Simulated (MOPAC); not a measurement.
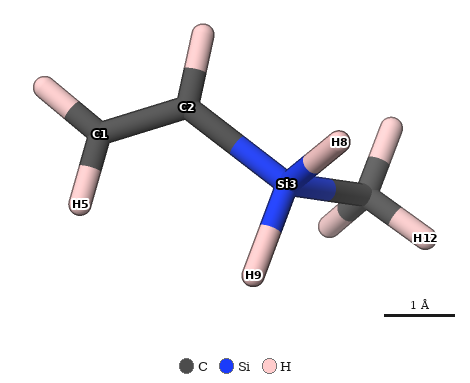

**Figure 1.** The structure (stick view, seen at a tilt; atoms are numbered from 1 in the order of the input). Bond lengths as drawn: C–C 1.32 Å, C–H 1.08 to 1.09 Å, C–Si 1.88 to 1.90 Å and H–Si 1.47 Å.

## Energy and gradient calculation, with input and output: C₃H₈Si

- system: C₃H₈Si, SMILES C=C[SiH2]C
- method: PM3, closed shell (MOPAC 23.2.5)

The geometry comes from this level: GFN2-xTB.

Input (job.mop)
```
DISP BONDS GRADIENTS 1SCF PM3 AUX(PRECISION=6) T=10M THREADS=1
C3H8Si gradient

C     -1.691720 +1     1.443480 +1     0.027080 +1
C     -0.454910 +1     1.106880 +1     0.357020 +1
Si     0.150720 +1    -0.656260 +1     0.633740 +1
C      1.394620 +1    -1.092960 +1    -0.735490 +1
H     -2.463860 +1     0.701240 +1    -0.098910 +1
H     -1.997850 +1     2.466820 +1    -0.133980 +1
H      0.274480 +1     1.901700 +1     0.469840 +1
H      0.814550 +1    -0.733170 +1     1.943540 +1
H     -0.984340 +1    -1.585930 +1     0.595400 +1
H      2.239190 +1    -0.409310 +1    -0.736490 +1
H      0.933220 +1    -1.045130 +1    -1.718240 +1
H      1.785900 +1    -2.097370 +1    -0.603500 +1
```

Run on 1 thread of Arm Neoverse N1, 98 GiB of memory available, shared host.

Run as:
```bash
mopac job.mop
```

Log
```
MOPAC v23.2.5
PM3 CALCULATION RESULTS

 *  PM3        - The PM3 Hamiltonian to be used
 *  1SCF       - DO 1 SCF AND THEN STOP
 *  THREADS=1  - MULTI-THREADING NOT USED
 *  AUX        - OUTPUT AUXILIARY INFORMATION
 *  GRADIENTS  - ALL GRADIENTS TO BE PRINTED
 *  DISP       - PRINT DISPERSION AND HYDROGEN BOND ENERGIES
 *  BONDS      - FINAL BOND-ORDER MATRIX TO BE PRINTED
DISP BONDS GRADIENTS 1SCF PM3 AUX(PRECISION=6) T=10M THREADS=1
 C3H8Si gradient

   ATOM   CHEMICAL          X               Y               Z
  NUMBER   SYMBOL      (ANGSTROMS)     (ANGSTROMS)     (ANGSTROMS)

     1       C         -1.69172000  *   1.44348000  *   0.02708000  *
     2       C         -0.45491000  *   1.10688000  *   0.35702000  *
     3      Si          0.15072000  *  -0.65626000  *   0.63374000  *
     4       C          1.39462000  *  -1.09296000  *  -0.73549000  *
     5       H         -2.46386000  *   0.70124000  *  -0.09891000  *
     6       H         -1.99785000  *   2.46682000  *  -0.13398000  *
     7       H          0.27448000  *   1.90170000  *   0.46984000  *
     8       H          0.81455000  *  -0.73317000  *   1.94354000  *
     9       H         -0.98434000  *  -1.58593000  *   0.59540000  *
    10       H          2.23919000  *  -0.40931000  *  -0.73649000  *
    11       H          0.93322000  *  -1.04513000  *  -1.71824000  *
    12       H          1.78590000  *  -2.09737000  *  -0.60350000  *

          CARTESIAN COORDINATES

    NO.       ATOM           X           Y           Z

     1         C         -1.6917      1.4435      0.0271
     2         C         -0.4549      1.1069      0.3570
     3        Si          0.1507     -0.6563      0.6337
     4         C          1.3946     -1.0930     -0.7355
     5         H         -2.4639      0.7012     -0.0989
     6         H         -1.9979      2.4668     -0.1340
     7         H          0.2745      1.9017      0.4698
     8         H          0.8145     -0.7332      1.9435
     9         H         -0.9843     -1.5859      0.5954
    10         H          2.2392     -0.4093     -0.7365
    11         H          0.9332     -1.0451     -1.7182
    12         H          1.7859     -2.0974     -0.6035

           Empirical Formula: C3 H8 Si  =    12 atoms

      MOLECULAR POINT GROUP   :   C1

      RHF CALCULATION, NO. OF DOUBLY OCCUPIED LEVELS = 12

 -------------------------------------------------------------------------------
 DISP BONDS GRADIENTS 1SCF PM3 AUX(PRECISION=6) T=10M THREADS=1
 C3H8Si gradient

     1SCF WAS SPECIFIED, SO BFGS WAS NOT USED
     SCF FIELD WAS ACHIEVED

                              PM3 CALCULATION

          FINAL HEAT OF FORMATION =          4.97137 KCAL/MOL =      20.80023 KJ/MOL

          TOTAL ENERGY            =     -12703.02999 KCAL/MOL = ELECTRONIC ENERGY + CORE-CORE REPULSION
          ENERGY OF ATOMS         =      12708.00137 KCAL/MOL
                              SUM =          4.97137 KCAL/MOL
          DISPERSION ENERGY       =          0.00000 KCAL/MOL
                              SUM =          4.97137 KCAL/MOL = FINAL HEAT OF FORMATION

          TOTAL ENERGY            =       -550.85552 EV
          ELECTRONIC ENERGY       =      -1865.82518 EV
          CORE-CORE REPULSION     =       1314.96967 EV
          COSMO AREA              =        128.05 SQUARE ANGSTROMS
          COSMO VOLUME            =        118.13 CUBIC ANGSTROMS

          GRADIENT NORM           =         43.02193          =       12.41936 PER ATOM
          IONIZATION POTENTIAL    =         10.024920 EV
          HOMO LUMO ENERGIES (EV) =        -10.025  0.734
          NO. OF FILLED LEVELS    =         12
          MOLECULAR WEIGHT        =         72.1817         POINT GROUP:  C1

          MOLECULAR DIMENSIONS (Angstroms)

            Atom       Atom       Distance
            H    12    H     6     5.94719
            H    11    H     8     3.62701
            H     9    H    10     3.26791

          SCF CALCULATIONS        =          1

          WALL-CLOCK TIME         =      0.012 SECONDS
          COMPUTATION TIME        =      0.013 SECONDS

          LARGEST ATOMIC GRADIENTS

          Atom     Label                     Cartesian Gradients           Cartesian Coordinates       |Gradient|
                                           X          Y          Z        X          Y          Z

             3      Si                  -1.279    -24.708     18.233    0.15072   -0.65626    0.63374     30.734
             1       C                 -11.475      8.290     -3.461   -1.69172    1.44348    0.02708     14.574
             2       C                   1.620     12.882     -2.016   -0.45491    1.10688    0.35702     13.139
             4       C                   7.332     -1.722     -8.463    1.39462   -1.09296   -0.73549     11.329
             9       H                   6.582      5.744     -0.414   -0.98434   -1.58593    0.59540      8.746
             8       H                  -2.813      0.504     -7.282    0.81455   -0.73317    1.94354      7.823
             7       H                  -7.375     -0.905     -1.535    0.27448    1.90170    0.46984      7.588
             5       H                   6.573      2.824      1.344   -2.46386    0.70124   -0.09891      7.279
            12       H                  -1.853      6.189     -1.332    1.78590   -2.09737   -0.60350      6.596
            10       H                  -4.076     -4.408     -0.906    2.23919   -0.40931   -0.73649      6.072

       FINAL  POINT  AND  DERIVATIVES

   PARAMETER     ATOM    TYPE            VALUE        GRADIENT
      1          1  C    CARTESIAN X    -1.691720    -11.474984  KCAL/ANGSTROM
      2          1  C    CARTESIAN Y     1.443480      8.290481  KCAL/ANGSTROM
      3          1  C    CARTESIAN Z     0.027080     -3.461246  KCAL/ANGSTROM
      4          2  C    CARTESIAN X    -0.454910      1.619947  KCAL/ANGSTROM
      5          2  C    CARTESIAN Y     1.106880     12.881979  KCAL/ANGSTROM
      6          2  C    CARTESIAN Z     0.357020     -2.015820  KCAL/ANGSTROM
      7          3 Si    CARTESIAN X     0.150720     -1.278916  KCAL/ANGSTROM
      8          3 Si    CARTESIAN Y    -0.656260    -24.708363  KCAL/ANGSTROM
      9          3 Si    CARTESIAN Z     0.633740     18.233320  KCAL/ANGSTROM
     10          4  C    CARTESIAN X     1.394620      7.331840  KCAL/ANGSTROM
     11          4  C    CARTESIAN Y    -1.092960     -1.722082  KCAL/ANGSTROM
     12          4  C    CARTESIAN Z    -0.735490     -8.462508  KCAL/ANGSTROM
     13          5  H    CARTESIAN X    -2.463860      6.572687  KCAL/ANGSTROM
     14          5  H    CARTESIAN Y     0.701240      2.824359  KCAL/ANGSTROM
     15          5  H    CARTESIAN Z    -0.098910      1.343732  KCAL/ANGSTROM
     16          6  H    CARTESIAN X    -1.997850      3.379088  KCAL/ANGSTROM
     17          6  H    CARTESIAN Y     2.466820     -4.202421  KCAL/ANGSTROM
     18          6  H    CARTESIAN Z    -0.133980      1.107321  KCAL/ANGSTROM
     19          7  H    CARTESIAN X     0.274480     -7.375463  KCAL/ANGSTROM
     20          7  H    CARTESIAN Y     1.901700     -0.904599  KCAL/ANGSTROM
     21          7  H    CARTESIAN Z     0.469840     -1.534756  KCAL/ANGSTROM
     22          8  H    CARTESIAN X     0.814550     -2.813100  KCAL/ANGSTROM
     23          8  H    CARTESIAN Y    -0.733170      0.503516  KCAL/ANGSTROM
     24          8  H    CARTESIAN Z     1.943540     -7.281912  KCAL/ANGSTROM
     25          9  H    CARTESIAN X    -0.984340      6.582227  KCAL/ANGSTROM
     26          9  H    CARTESIAN Y    -1.585930      5.744298  KCAL/ANGSTROM
     27          9  H    CARTESIAN Z     0.595400     -0.413623  KCAL/ANGSTROM
     28         10  H    CARTESIAN X     2.239190     -4.076443  KCAL/ANGSTROM
     29         10  H    CARTESIAN Y    -0.409310     -4.408107  KCAL/ANGSTROM
     30         10  H    CARTESIAN Z    -0.736490     -0.905712  KCAL/ANGSTROM
     31         11  H    CARTESIAN X     0.933220      3.386551  KCAL/ANGSTROM
     32         11  H    CARTESIAN Y    -1.045130     -0.488021  KCAL/ANGSTROM
     33         11  H    CARTESIAN Z    -1.718240      4.722714  KCAL/ANGSTROM
     34         12  H    CARTESIAN X     1.785900     -1.853434  KCAL/ANGSTROM
     35         12  H    CARTESIAN Y    -2.097370      6.188960  KCAL/ANGSTROM
     36         12  H    CARTESIAN Z    -0.603500     -1.331509  KCAL/ANGSTROM

   ATOM   CHEMICAL          X               Y               Z
  NUMBER   SYMBOL      (ANGSTROMS)     (ANGSTROMS)     (ANGSTROMS)

     1       C         -1.69172000  *   1.44348000  *   0.02708000  *
     2       C         -0.45491000  *   1.10688000  *   0.35702000  *
     3      Si          0.15072000  *  -0.65626000  *   0.63374000  *
     4       C          1.39462000  *  -1.09296000  *  -0.73549000  *
     5       H         -2.46386000  *   0.70124000  *  -0.09891000  *
     6       H         -1.99785000  *   2.46682000  *  -0.13398000  *
     7       H          0.27448000  *   1.90170000  *   0.46984000  *
     8       H          0.81455000  *  -0.73317000  *   1.94354000  *
     9       H         -0.98434000  *  -1.58593000  *   0.59540000  *
    10       H          2.23919000  *  -0.40931000  *  -0.73649000  *
    11       H          0.93322000  *  -1.04513000  *  -1.71824000  *
    12       H          1.78590000  *  -2.09737000  *  -0.60350000  *

                             CARTESIAN COORDINATES

   1    C       -1.691720000     1.443480000     0.027080000
   2    C       -0.454910000     1.106880000     0.357020000
   3   Si        0.150720000    -0.656260000     0.633740000
   4    C        1.394620000    -1.092960000    -0.735490000
   5    H       -2.463860000     0.701240000    -0.098910000
   6    H       -1.997850000     2.466820000    -0.133980000
   7    H        0.274480000     1.901700000     0.469840000
   8    H        0.814550000    -0.733170000     1.943540000
   9    H       -0.984340000    -1.585930000     0.595400000
  10    H        2.239190000    -0.409310000    -0.736490000
  11    H        0.933220000    -1.045130000    -1.718240000
  12    H        1.785900000    -2.097370000    -0.603500000

           Empirical Formula: C3 H8 Si  =    12 atoms

      MOLECULAR POINT GROUP   :   C1

                  EIGENVALUES
 -32.47868 -28.86864 -20.21009 -16.21937 -15.24395 -14.36058 -13.91379 -13.03283
 -11.69509 -11.01289 -10.55259 -10.02492   0.73351   1.02471   1.46366   2.06819
   2.33020   4.07397   4.30428   4.63509   4.70236   4.72080   5.46722   5.90116

              NET ATOMIC CHARGES AND DIPOLE CONTRIBUTIONS

  ATOM NO.   TYPE          CHARGE      No. of ELECS.   s-Pop       p-Pop
    1          C          -0.120937        4.1209     1.18009     2.94085
    2          C          -0.282271        4.2823     1.23007     3.05220
    3         Si           0.480989        3.5190     0.97732     2.54169
    4          C          -0.253853        4.2539     1.15073     3.10312
    5          H           0.072659        0.9273     0.92734
    6          H           0.069198        0.9308     0.93080
    7          H           0.087421        0.9126     0.91258
    8          H          -0.104009        1.1040     1.10401
    9          H          -0.106610        1.1066     1.10661
   10          H           0.052430        0.9476     0.94757
   11          H           0.053344        0.9467     0.94666
   12          H           0.051639        0.9484     0.94836
 DIPOLE           X         Y         Z       TOTAL
 POINT-CHG.     0.182    -0.372    -0.072     0.420
 HYBRID        -0.001     0.355    -0.205     0.410
 SUM            0.181    -0.017    -0.277     0.331

          ATOMIC ORBITAL ELECTRON POPULATIONS

     Atom    s        px        py        pz
    1  C   1.18009   0.96968   0.99139   0.97978
    2  C   1.23007   0.99411   1.04868   1.00942
    3 Si   0.97732   0.86216   0.81211   0.86741
    4  C   1.15073   1.03658   1.02761   1.03893
    5  H   0.92734
    6  H   0.93080
    7  H   0.91258
    8  H   1.10401
    9  H   1.10661
   10  H   0.94757
   11  H   0.94666
   12  H   0.94836

          BONDING CONTRIBUTION OF EACH M.O.

  1.7857  1.8890  1.8500  2.0181  2.0241  2.0423  2.0251  2.0168  2.0350  1.9836
  2.0689  1.9946 -2.0850 -1.9681 -1.9179 -1.9485 -1.9633 -2.0662 -1.9628 -1.9978
 -1.9747 -1.9749 -1.9517 -1.9220

            (VALENCIES)   BOND ORDERS

     1  C     (3.962)     2  C 1.988     5  H 0.970     6  H 0.970     4  C 0.013     8  H 0.010

     2  C     (3.928)     1  C 1.988     7  H 0.963     3 Si 0.954

     3 Si     (3.924)     4  C 0.986     9  H 0.969     8  H 0.968     2  C 0.954     6  H 0.012

     4  C     (3.967)     3 Si 0.986    10  H 0.986    11  H 0.986    12  H 0.985     1  C 0.013

     5  H     (0.995)     1  C 0.970

     6  H     (0.995)     1  C 0.970     3 Si 0.012

     7  H     (0.992)     2  C 0.963

     8  H     (0.989)     3 Si 0.968     1  C 0.010

     9  H     (0.989)     3 Si 0.969

    10  H     (0.997)     4  C 0.986

    11  H     (0.997)     4  C 0.986

    12  H     (0.997)     4  C 0.985

 *                    *
 * JOB ENDED NORMALLY *
 *                    *

 TOTAL JOB TIME:             0.02 SECONDS

 == MOPAC DONE ==
```

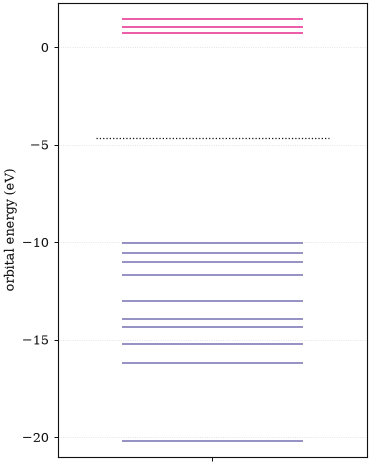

**Figure 2.** Orbital energies near the frontier; the dotted line parts filled from empty levels, and levels within 0.02 eV of each other stand side by side. Highest filled −10.02 eV, lowest empty 0.73 eV, 10.75 eV apart.

Summary

```json
{"quantity": "outcome", "value": "converged"}
{"quantity": "total energy", "value": "−20.243567 hartree"}
{"quantity": "dispersion energy", "value": "0.000000 hartree"}
{"quantity": "heat of formation", "value": "4.97 kcal/mol"}
{"quantity": "basis functions", "value": "24"}
{"quantity": "largest force", "value": "1.333 eV/Å"}
{"quantity": "HOMO", "value": "−10.03 eV"}
{"quantity": "LUMO", "value": "0.73 eV"}
{"quantity": "dipole moment", "value": "0.33 D"}
{"quantity": "peak memory", "value": "0.071 GiB"}
```

MOPAC's energies along a path are heats of formation.
